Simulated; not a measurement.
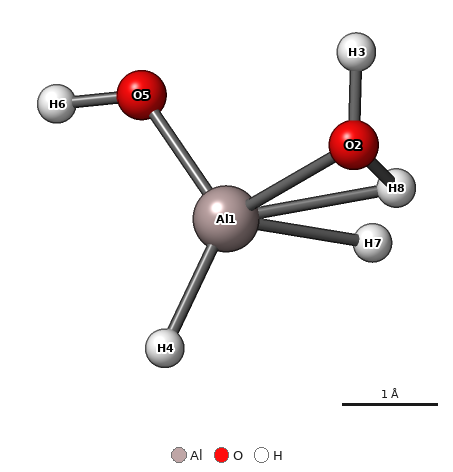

Fig. 1: The structure as given in the input (ball-and-stick view, seen at a tilt; atoms are numbered from 1 in the order of the input). Sticks mark near contacts. Bond lengths as drawn: Al–H 1.59 to 1.82 Å, Al–O 1.73 to 1.89 Å and H–O 0.97 to 1.25 Å.

## Molecular dynamics, with input and output: AlH5O2 (part 1 of 4)

- system: AlH5O2
- method: RKS PBE-D4/def2-SVP

It belongs to a series of runs on one base structure; here: dynamics from the highest image of the converged band. Figures and captions count atoms from 1; the log counts them from 0 in places.

### Input
```yaml
crystal:
  periodic: [false, false, false]
  atoms:
    - { symbol: Al, position_ang: [-0.030944, 0.146377, 0.090393] }
    - { symbol: O, position_ang: [0.047492, 0.0668, 1.972475] }
    - { symbol: H, position_ang: [-0.79105, -0.165378, 2.419] }
    - { symbol: H, position_ang: [1.267532, -0.281559, -0.720317] }
    - { symbol: O, position_ang: [-1.64446, -0.273528, -0.356334] }
    - { symbol: H, position_ang: [-1.897017, -0.577757, -1.240692] }
    - { symbol: H, position_ang: [0.040062, 1.84668, 0.654039] }
    - { symbol: H, position_ang: [0.005184, 1.238964, 1.545835] }
basis:
  gaussian: { orbitals: def2-SVP }
hamiltonian:
  xc: pbe
  dispersion: d4
md:
  timestep: 0.5
  n_steps: 200
  ensemble: nve
  temperature: 300.0
  initial_velocities: maxwell_boltzmann
  seed: 2713
```

Run on 1 thread of AMD EPYC (Zen 5), 32 GiB of memory available, shared host.

Command:
```bash
dft run input.yaml --threads 1 --pin off --max-ram 2048MiB --backend cpu --events-out ev --progress --plain --runs-dir out
```

### What the program printed
```
Engine: dft, x86_64-unknown-linux-gnu
Functional definition: PBE
  parameter kappa = 0.804
  parameter beta = 0.06672455060314922
  exchange = pbe_x(kappa = kappa, mu = beta*pi^2/3)
  correlation = pbe_c(beta = beta)
769 factors; their error is unknown
mean field evaluation 1: about -10749.7573 eV, gradient 7.6e1 eV
mean field evaluation 2: about -10681.1835 eV, gradient 1.9e2 eV
mean field evaluation 4: about -10759.1702 eV, gradient 2.1e1 eV
mean field evaluation 8: about -10759.9222 eV, gradient 1.3e-1 eV
mean field evaluation 16: about -10759.8915 eV, gradient 3.6e-5 eV
mean field -10759.89145184 eV, -395.4187175386 hartree, gradient 3.6e-5 eV, S^2 0.000000; 0 other end points of the search recorded, 0 dependent functions left out
the calculation of the forces begins
reference -10759.89148961 eV, -395.4187189268 hartree; 17, 17 occupied and 54, 54 virtual orbitals, 769 factors
md step     0: t =     0.00 fs  T =   300.0 K  F+E_penalty+E_count = -10759.99253368 eV  E_kin = 0.232668 eV  conserved = -10759.75986568 eV  (25 SCF iters)
these checks for a lower state are left out or cut short: starts, cluster_reference, orbital_swaps, neighbouring_geometries, increment
769 factors; their error is unknown
mean field -10759.88383544 eV, -395.4184376413 hartree, gradient 6.4e-6 eV, S^2 0.000000; 0 other end points of the search recorded, 0 dependent functions left out
the calculation of the forces begins
reference -10759.88387320 eV, -395.4184390289 hartree; 17, 17 occupied and 54, 54 virtual orbitals, 769 factors
md step     1: t =     0.50 fs  T =   290.2 K  F+E_penalty+E_count = -10759.98476167 eV  E_kin = 0.225053 eV  conserved = -10759.75970872 eV  (29 SCF iters, 3 dispersion substeps)
[... from here on the SCF iterations and repeated set-up lines of each step are left out, up to the last step ...]
md step     2: t =     1.00 fs  T =   264.6 K  F+E_penalty+E_count = -10759.96437372 eV  E_kin = 0.205201 eV  conserved = -10759.75917291 eV  (29 SCF iters, 3 dispersion substeps)
md step     3: t =     1.50 fs  T =   233.8 K  F+E_penalty+E_count = -10759.93983051 eV  E_kin = 0.181320 eV  conserved = -10759.75851067 eV  (28 SCF iters, 3 dispersion substeps)
md step     4: t =     2.00 fs  T =   210.5 K  F+E_penalty+E_count = -10759.92136016 eV  E_kin = 0.163256 eV  conserved = -10759.75810461 eV  (29 SCF iters, 3 dispersion substeps)
md step     5: t =     2.50 fs  T =   202.4 K  F+E_penalty+E_count = -10759.91519003 eV  E_kin = 0.156991 eV  conserved = -10759.75819913 eV  (29 SCF iters, 3 dispersion substeps)
md step     6: t =     3.00 fs  T =   207.9 K  F+E_penalty+E_count = -10759.91992087 eV  E_kin = 0.161221 eV  conserved = -10759.75869941 eV  (29 SCF iters, 3 dispersion substeps)
md step     7: t =     3.50 fs  T =   217.4 K  F+E_penalty+E_count = -10759.92790466 eV  E_kin = 0.168640 eV  conserved = -10759.75926470 eV  (29 SCF iters, 3 dispersion substeps)
md step     8: t =     4.00 fs  T =   220.1 K  F+E_penalty+E_count = -10759.93030806 eV  E_kin = 0.170724 eV  conserved = -10759.75958392 eV  (29 SCF iters, 3 dispersion substeps)
md step     9: t =     4.50 fs  T =   209.4 K  F+E_penalty+E_count = -10759.92192225 eV  E_kin = 0.162381 eV  conserved = -10759.75954090 eV  (28 SCF iters, 3 dispersion substeps)
md step    10: t =     5.00 fs  T =   185.6 K  F+E_penalty+E_count = -10759.90314539 eV  E_kin = 0.143949 eV  conserved = -10759.75919670 eV  (29 SCF iters, 3 dispersion substeps)
md step    11: t =     5.50 fs  T =   155.3 K  F+E_penalty+E_count = -10759.87917719 eV  E_kin = 0.120469 eV  conserved = -10759.75870857 eV  (29 SCF iters, 3 dispersion substeps)
md step    12: t =     6.00 fs  T =   128.0 K  F+E_penalty+E_count = -10759.85757439 eV  E_kin = 0.099305 eV  conserved = -10759.75826889 eV  (29 SCF iters, 3 dispersion substeps)
md step    13: t =     6.50 fs  T =   112.3 K  F+E_penalty+E_count = -10759.84518357 eV  E_kin = 0.087131 eV  conserved = -10759.75805275 eV  (29 SCF iters, 3 dispersion substeps)
md step    14: t =     7.00 fs  T =   112.5 K  F+E_penalty+E_count = -10759.84537226 eV  E_kin = 0.087220 eV  conserved = -10759.75815213 eV  (29 SCF iters, 3 dispersion substeps)
md step    15: t =     7.50 fs  T =   126.4 K  F+E_penalty+E_count = -10759.85659479 eV  E_kin = 0.098065 eV  conserved = -10759.75852996 eV  (29 SCF iters, 3 dispersion substeps)
md step    16: t =     8.00 fs  T =   146.9 K  F+E_penalty+E_count = -10759.87297465 eV  E_kin = 0.113938 eV  conserved = -10759.75903621 eV  (29 SCF iters, 3 dispersion substeps)
md step    17: t =     8.50 fs  T =   164.0 K  F+E_penalty+E_count = -10759.88666777 eV  E_kin = 0.127198 eV  conserved = -10759.75947026 eV  (26 SCF iters, 3 dispersion substeps)
md step    18: t =     9.00 fs  T =   169.4 K  F+E_penalty+E_count = -10759.89105348 eV  E_kin = 0.131410 eV  conserved = -10759.75964386 eV  (28 SCF iters, 3 dispersion substeps)
md step    19: t =     9.50 fs  T =   160.2 K  F+E_penalty+E_count = -10759.88370394 eV  E_kin = 0.124263 eV  conserved = -10759.75944143 eV  (28 SCF iters, 3 dispersion substeps)
md step    20: t =    10.00 fs  T =   140.8 K  F+E_penalty+E_count = -10759.86809528 eV  E_kin = 0.109194 eV  conserved = -10759.75890103 eV  (28 SCF iters, 3 dispersion substeps)
md step    21: t =    10.50 fs  T =   121.9 K  F+E_penalty+E_count = -10759.85282339 eV  E_kin = 0.094549 eV  conserved = -10759.75827481 eV  (28 SCF iters, 3 dispersion substeps)
md step    22: t =    11.00 fs  T =   115.6 K  F+E_penalty+E_count = -10759.84760872 eV  E_kin = 0.089671 eV  conserved = -10759.75793786 eV  (29 SCF iters, 3 dispersion substeps)
md step    23: t =    11.50 fs  T =   128.3 K  F+E_penalty+E_count = -10759.85764569 eV  E_kin = 0.099526 eV  conserved = -10759.75811986 eV  (28 SCF iters, 3 dispersion substeps)
md step    24: t =    12.00 fs  T =   156.7 K  F+E_penalty+E_count = -10759.88022508 eV  E_kin = 0.121523 eV  conserved = -10759.75870214 eV  (27 SCF iters, 3 dispersion substeps)
md step    25: t =    12.50 fs  T =   189.8 K  F+E_penalty+E_count = -10759.90648523 eV  E_kin = 0.147164 eV  conserved = -10759.75932092 eV  (28 SCF iters, 3 dispersion substeps)
md step    26: t =    13.00 fs  T =   215.6 K  F+E_penalty+E_count = -10759.92683967 eV  E_kin = 0.167187 eV  conserved = -10759.75965285 eV  (28 SCF iters, 3 dispersion substeps)
md step    27: t =    13.50 fs  T =   227.4 K  F+E_penalty+E_count = -10759.93597321 eV  E_kin = 0.176386 eV  conserved = -10759.75958684 eV  (28 SCF iters, 3 dispersion substeps)
md step    28: t =    14.00 fs  T =   226.3 K  F+E_penalty+E_count = -10759.93472517 eV  E_kin = 0.175517 eV  conserved = -10759.75920804 eV  (28 SCF iters, 3 dispersion substeps)
md step    29: t =    14.50 fs  T =   219.4 K  F+E_penalty+E_count = -10759.92889064 eV  E_kin = 0.170182 eV  conserved = -10759.75870869 eV  (28 SCF iters, 3 dispersion substeps)
md step    30: t =    15.00 fs  T =   216.5 K  F+E_penalty+E_count = -10759.92622916 eV  E_kin = 0.167922 eV  conserved = -10759.75830684 eV  (28 SCF iters, 3 dispersion substeps)
md step    31: t =    15.50 fs  T =   225.4 K  F+E_penalty+E_count = -10759.93301236 eV  E_kin = 0.174840 eV  conserved = -10759.75817205 eV  (28 SCF iters, 3 dispersion substeps)
md step    32: t =    16.00 fs  T =   248.8 K  F+E_penalty+E_count = -10759.95134829 eV  E_kin = 0.192989 eV  conserved = -10759.75835964 eV  (27 SCF iters, 3 dispersion substeps)
md step    33: t =    16.50 fs  T =   283.0 K  F+E_penalty+E_count = -10759.97830475 eV  E_kin = 0.219512 eV  conserved = -10759.75879275 eV  (28 SCF iters, 3 dispersion substeps)
md step    34: t =    17.00 fs  T =   319.5 K  F+E_penalty+E_count = -10760.00710704 eV  E_kin = 0.247802 eV  conserved = -10759.75930519 eV  (27 SCF iters, 3 dispersion substeps)
md step    35: t =    17.50 fs  T =   348.2 K  F+E_penalty+E_count = -10760.02977407 eV  E_kin = 0.270069 eV  conserved = -10759.75970499 eV  (28 SCF iters, 3 dispersion substeps)
md step    36: t =    18.00 fs  T =   361.5 K  F+E_penalty+E_count = -10760.04019870 eV  E_kin = 0.280376 eV  conserved = -10759.75982243 eV  (25 SCF iters, 3 dispersion substeps)
md step    37: t =    18.50 fs  T =   357.5 K  F+E_penalty+E_count = -10760.03682245 eV  E_kin = 0.277260 eV  conserved = -10759.75956260 eV  (28 SCF iters, 3 dispersion substeps)
md step    38: t =    19.00 fs  T =   341.7 K  F+E_penalty+E_count = -10760.02400168 eV  E_kin = 0.265017 eV  conserved = -10759.75898489 eV  (28 SCF iters, 3 dispersion substeps)
md step    39: t =    19.50 fs  T =   325.6 K  F+E_penalty+E_count = -10760.01089125 eV  E_kin = 0.252540 eV  conserved = -10759.75835130 eV  (28 SCF iters, 3 dispersion substeps)
md step    40: t =    20.00 fs  T =   321.4 K  F+E_penalty+E_count = -10760.00731614 eV  E_kin = 0.249297 eV  conserved = -10759.75801906 eV  (28 SCF iters, 3 dispersion substeps)
md step    41: t =    20.50 fs  T =   335.5 K  F+E_penalty+E_count = -10760.01839415 eV  E_kin = 0.260211 eV  conserved = -10759.75818289 eV  (28 SCF iters, 3 dispersion substeps)
md step    42: t =    21.00 fs  T =   364.8 K  F+E_penalty+E_count = -10760.04166060 eV  E_kin = 0.282951 eV  conserved = -10759.75871005 eV  (27 SCF iters, 3 dispersion substeps)
md step    43: t =    21.50 fs  T =   399.4 K  F+E_penalty+E_count = -10760.06902173 eV  E_kin = 0.309761 eV  conserved = -10759.75926050 eV  (27 SCF iters, 3 dispersion substeps)
md step    44: t =    22.00 fs  T =   428.5 K  F+E_penalty+E_count = -10760.09184827 eV  E_kin = 0.332300 eV  conserved = -10759.75954844 eV  (26 SCF iters, 3 dispersion substeps)
md step    45: t =    22.50 fs  T =   446.0 K  F+E_penalty+E_count = -10760.10541731 eV  E_kin = 0.345929 eV  conserved = -10759.75948830 eV  (26 SCF iters, 3 dispersion substeps)
md step    46: t =    23.00 fs  T =   452.9 K  F+E_penalty+E_count = -10760.11040037 eV  E_kin = 0.351227 eV  conserved = -10759.75917367 eV  (28 SCF iters, 3 dispersion substeps)
md step    47: t =    23.50 fs  T =   454.8 K  F+E_penalty+E_count = -10760.11154091 eV  E_kin = 0.352755 eV  conserved = -10759.75878639 eV  (27 SCF iters, 3 dispersion substeps)
md step    48: t =    24.00 fs  T =   459.5 K  F+E_penalty+E_count = -10760.11485445 eV  E_kin = 0.356349 eV  conserved = -10759.75850501 eV  (27 SCF iters, 3 dispersion substeps)
md step    49: t =    24.50 fs  T =   472.4 K  F+E_penalty+E_count = -10760.12481288 eV  E_kin = 0.366382 eV  conserved = -10759.75843133 eV  (27 SCF iters, 3 dispersion substeps)
md step    50: t =    25.00 fs  T =   495.3 K  F+E_penalty+E_count = -10760.14268604 eV  E_kin = 0.384123 eV  conserved = -10759.75856347 eV  (27 SCF iters, 3 dispersion substeps)
md step    51: t =    25.50 fs  T =   525.6 K  F+E_penalty+E_count = -10760.16647513 eV  E_kin = 0.407641 eV  conserved = -10759.75883364 eV  (27 SCF iters, 3 dispersion substeps)
md step    52: t =    26.00 fs  T =   558.0 K  F+E_penalty+E_count = -10760.19192062 eV  E_kin = 0.432755 eV  conserved = -10759.75916581 eV  (27 SCF iters, 3 dispersion substeps)
md step    53: t =    26.50 fs  T =   585.7 K  F+E_penalty+E_count = -10760.21376527 eV  E_kin = 0.454280 eV  conserved = -10759.75948552 eV  (27 SCF iters, 3 dispersion substeps)
md step    54: t =    27.00 fs  T =   602.7 K  F+E_penalty+E_count = -10760.22707702 eV  E_kin = 0.467391 eV  conserved = -10759.75968570 eV  (27 SCF iters, 3 dispersion substeps)
md step    55: t =    27.50 fs  T =   605.2 K  F+E_penalty+E_count = -10760.22899602 eV  E_kin = 0.469363 eV  conserved = -10759.75963256 eV  (25 SCF iters, 3 dispersion substeps)
md step    56: t =    28.00 fs  T =   595.0 K  F+E_penalty+E_count = -10760.22069592 eV  E_kin = 0.461429 eV  conserved = -10759.75926713 eV  (27 SCF iters, 3 dispersion substeps)
md step    57: t =    28.50 fs  T =   579.3 K  F+E_penalty+E_count = -10760.20804602 eV  E_kin = 0.449311 eV  conserved = -10759.75873509 eV  (27 SCF iters, 3 dispersion substeps)
md step    58: t =    29.00 fs  T =   568.4 K  F+E_penalty+E_count = -10760.19922999 eV  E_kin = 0.440864 eV  conserved = -10759.75836588 eV  (27 SCF iters, 3 dispersion substeps)
md step    59: t =    29.50 fs  T =   569.1 K  F+E_penalty+E_count = -10760.19981947 eV  E_kin = 0.441393 eV  conserved = -10759.75842671 eV  (27 SCF iters, 3 dispersion substeps)
md step    60: t =    30.00 fs  T =   580.3 K  F+E_penalty+E_count = -10760.20889504 eV  E_kin = 0.450025 eV  conserved = -10759.75886987 eV  (27 SCF iters, 3 dispersion substeps)
md step    61: t =    30.50 fs  T =   593.6 K  F+E_penalty+E_count = -10760.21975397 eV  E_kin = 0.460383 eV  conserved = -10759.75937098 eV  (27 SCF iters, 3 dispersion substeps)
md step    62: t =    31.00 fs  T =   599.7 K  F+E_penalty+E_count = -10760.22468487 eV  E_kin = 0.465079 eV  conserved = -10759.75960614 eV  (27 SCF iters, 3 dispersion substeps)
md step    63: t =    31.50 fs  T =   593.6 K  F+E_penalty+E_count = -10760.21985930 eV  E_kin = 0.460390 eV  conserved = -10759.75946924 eV  (27 SCF iters, 3 dispersion substeps)
md step    64: t =    32.00 fs  T =   577.7 K  F+E_penalty+E_count = -10760.20708683 eV  E_kin = 0.448007 eV  conserved = -10759.75907971 eV  (27 SCF iters, 3 dispersion substeps)
md step    65: t =    32.50 fs  T =   558.9 K  F+E_penalty+E_count = -10760.19213665 eV  E_kin = 0.433476 eV  conserved = -10759.75866090 eV  (27 SCF iters, 3 dispersion substeps)
md step    66: t =    33.00 fs  T =   545.4 K  F+E_penalty+E_count = -10760.18137677 eV  E_kin = 0.422976 eV  conserved = -10759.75840095 eV  (26 SCF iters, 3 dispersion substeps)
md step    67: t =    33.50 fs  T =   542.2 K  F+E_penalty+E_count = -10760.17885386 eV  E_kin = 0.420484 eV  conserved = -10759.75836948 eV  (27 SCF iters, 3 dispersion substeps)
md step    68: t =    34.00 fs  T =   550.0 K  F+E_penalty+E_count = -10760.18511438 eV  E_kin = 0.426586 eV  conserved = -10759.75852831 eV  (27 SCF iters, 3 dispersion substeps)
md step    69: t =    34.50 fs  T =   565.9 K  F+E_penalty+E_count = -10760.19768087 eV  E_kin = 0.438877 eV  conserved = -10759.75880396 eV  (27 SCF iters, 3 dispersion substeps)
md step    70: t =    35.00 fs  T =   584.1 K  F+E_penalty+E_count = -10760.21217488 eV  E_kin = 0.453038 eV  conserved = -10759.75913699 eV  (27 SCF iters, 3 dispersion substeps)
md step    71: t =    35.50 fs  T =   598.2 K  F+E_penalty+E_count = -10760.22337710 eV  E_kin = 0.463920 eV  conserved = -10759.75945735 eV  (27 SCF iters, 3 dispersion substeps)
md step    72: t =    36.00 fs  T =   602.0 K  F+E_penalty+E_count = -10760.22649708 eV  E_kin = 0.466859 eV  conserved = -10759.75963830 eV  (27 SCF iters, 3 dispersion substeps)
md step    73: t =    36.50 fs  T =   592.7 K  F+E_penalty+E_count = -10760.21918203 eV  E_kin = 0.459654 eV  conserved = -10759.75952787 eV  (27 SCF iters, 3 dispersion substeps)
md step    74: t =    37.00 fs  T =   573.3 K  F+E_penalty+E_count = -10760.20368502 eV  E_kin = 0.444597 eV  conserved = -10759.75908818 eV  (24 SCF iters, 3 dispersion substeps)
md step    75: t =    37.50 fs  T =   552.7 K  F+E_penalty+E_count = -10760.18714656 eV  E_kin = 0.428616 eV  conserved = -10759.75853080 eV  (27 SCF iters, 3 dispersion substeps)
md step    76: t =    38.00 fs  T =   541.5 K  F+E_penalty+E_count = -10760.17820845 eV  E_kin = 0.419968 eV  conserved = -10759.75824068 eV  (27 SCF iters, 3 dispersion substeps)
md step    77: t =    38.50 fs  T =   545.2 K  F+E_penalty+E_count = -10760.18128173 eV  E_kin = 0.422825 eV  conserved = -10759.75845718 eV  (27 SCF iters, 3 dispersion substeps)
md step    78: t =    39.00 fs  T =   559.7 K  F+E_penalty+E_count = -10760.19307764 eV  E_kin = 0.434048 eV  conserved = -10759.75902964 eV  (27 SCF iters, 3 dispersion substeps)
md step    79: t =    39.50 fs  T =   574.1 K  F+E_penalty+E_count = -10760.20481334 eV  E_kin = 0.445262 eV  conserved = -10759.75955089 eV  (27 SCF iters, 3 dispersion substeps)
md step    80: t =    40.00 fs  T =   578.3 K  F+E_penalty+E_count = -10760.20822662 eV  E_kin = 0.448521 eV  conserved = -10759.75970585 eV  (27 SCF iters, 3 dispersion substeps)
md step    81: t =    40.50 fs  T =   568.5 K  F+E_penalty+E_count = -10760.20040581 eV  E_kin = 0.440938 eV  conserved = -10759.75946757 eV  (27 SCF iters, 3 dispersion substeps)
md step    82: t =    41.00 fs  T =   548.5 K  F+E_penalty+E_count = -10760.18442924 eV  E_kin = 0.425394 eV  conserved = -10759.75903543 eV  (27 SCF iters, 3 dispersion substeps)
md step    83: t =    41.50 fs  T =   525.9 K  F+E_penalty+E_count = -10760.16653067 eV  E_kin = 0.407875 eV  conserved = -10759.75865580 eV  (27 SCF iters, 3 dispersion substeps)
md step    84: t =    42.00 fs  T =   507.9 K  F+E_penalty+E_count = -10760.15240536 eV  E_kin = 0.393932 eV  conserved = -10759.75847362 eV  (26 SCF iters, 3 dispersion substeps)
md step    85: t =    42.50 fs  T =   498.3 K  F+E_penalty+E_count = -10760.14492416 eV  E_kin = 0.386433 eV  conserved = -10759.75849088 eV  (26 SCF iters, 3 dispersion substeps)
md step    86: t =    43.00 fs  T =   496.8 K  F+E_penalty+E_count = -10760.14395193 eV  E_kin = 0.385323 eV  conserved = -10759.75862938 eV  (27 SCF iters, 3 dispersion substeps)
md step    87: t =    43.50 fs  T =   501.1 K  F+E_penalty+E_count = -10760.14741939 eV  E_kin = 0.388598 eV  conserved = -10759.75882140 eV  (26 SCF iters, 3 dispersion substeps)
md step    88: t =    44.00 fs  T =   507.1 K  F+E_penalty+E_count = -10760.15235718 eV  E_kin = 0.393316 eV  conserved = -10759.75904152 eV  (26 SCF iters, 3 dispersion substeps)
md step    89: t =    44.50 fs  T =   510.8 K  F+E_penalty+E_count = -10760.15539580 eV  E_kin = 0.396130 eV  conserved = -10759.75926588 eV  (26 SCF iters, 3 dispersion substeps)
md step    90: t =    45.00 fs  T =   507.8 K  F+E_penalty+E_count = -10760.15327051 eV  E_kin = 0.393855 eV  conserved = -10759.75941570 eV  (27 SCF iters, 3 dispersion substeps)
md step    91: t =    45.50 fs  T =   496.0 K  F+E_penalty+E_count = -10760.14407477 eV  E_kin = 0.384710 eV  conserved = -10759.75936476 eV  (27 SCF iters, 3 dispersion substeps)
md step    92: t =    46.00 fs  T =   477.1 K  F+E_penalty+E_count = -10760.12905777 eV  E_kin = 0.370009 eV  conserved = -10759.75904828 eV  (25 SCF iters, 3 dispersion substeps)
md step    93: t =    46.50 fs  T =   457.4 K  F+E_penalty+E_count = -10760.11335912 eV  E_kin = 0.354761 eV  conserved = -10759.75859800 eV  (26 SCF iters, 3 dispersion substeps)
md step    94: t =    47.00 fs  T =   445.5 K  F+E_penalty+E_count = -10760.10383316 eV  E_kin = 0.345503 eV  conserved = -10759.75833050 eV  (27 SCF iters, 3 dispersion substeps)
md step    95: t =    47.50 fs  T =   445.9 K  F+E_penalty+E_count = -10760.10435276 eV  E_kin = 0.345857 eV  conserved = -10759.75849569 eV  (27 SCF iters, 3 dispersion substeps)
md step    96: t =    48.00 fs  T =   455.5 K  F+E_penalty+E_count = -10760.11225207 eV  E_kin = 0.353240 eV  conserved = -10759.75901252 eV  (27 SCF iters, 3 dispersion substeps)
md step    97: t =    48.50 fs  T =   464.2 K  F+E_penalty+E_count = -10760.11957063 eV  E_kin = 0.360050 eV  conserved = -10759.75952108 eV  (27 SCF iters, 3 dispersion substeps)
md step    98: t =    49.00 fs  T =   462.4 K  F+E_penalty+E_count = -10760.11833657 eV  E_kin = 0.358635 eV  conserved = -10759.75970194 eV  (27 SCF iters, 3 dispersion substeps)
md step    99: t =    49.50 fs  T =   446.0 K  F+E_penalty+E_count = -10760.10537839 eV  E_kin = 0.345875 eV  conserved = -10759.75950386 eV  (27 SCF iters, 3 dispersion substeps)
md step   100: t =    50.00 fs  T =   418.0 K  F+E_penalty+E_count = -10760.08329225 eV  E_kin = 0.324187 eV  conserved = -10759.75910529 eV  (26 SCF iters, 3 dispersion substeps)
```

Run time: the PBE-D4/def2-SVP dynamics run behind this (8 atoms in its input) needed 1.9 min of wall time on one thread of AMD EPYC 9R45 (Zen 5). The machine was shared with other jobs. The program was a development build.
